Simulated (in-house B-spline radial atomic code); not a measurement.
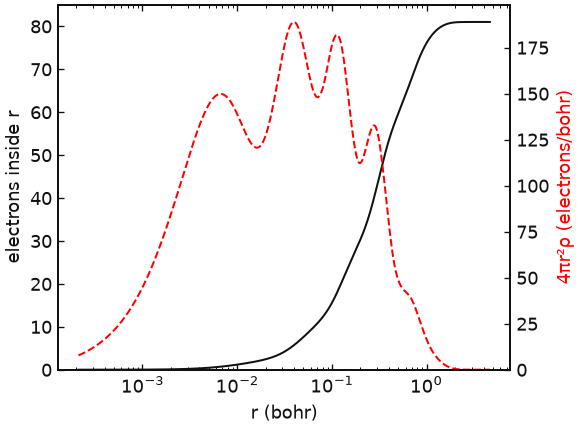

Am¹⁴⁺ (Z = 95, 81 electrons) in the configuration [Xe] 4f14 5d10 6s2 6p1 (high spin). All numbers are computed, not measured: scalar-relativistic (spin-free one-electron X2C) BP86, spin-polarised, spherical fractional occupations, Fermi nucleus, basis-set limit (an in-house B-spline radial code). Radial functions and radii carry no picture-change correction.

The plot shows the number of electrons inside radius r (solid) and the radial density 4πr²ρ (dashed).

### Read the plot.

The count levels off at 81 electrons. Half of them lie within 0.282 bohr, 90 % within 0.849 bohr and 99 % within 1.50 bohr. The radial density has minima at 0.016, 0.071 and 0.20 bohr, where the count stands at 2.0, 10.8 and 30.0; these part the shells that the density resolves.

Cost: the run behind this took 0.38 s of wall time on one thread (processor not recorded).
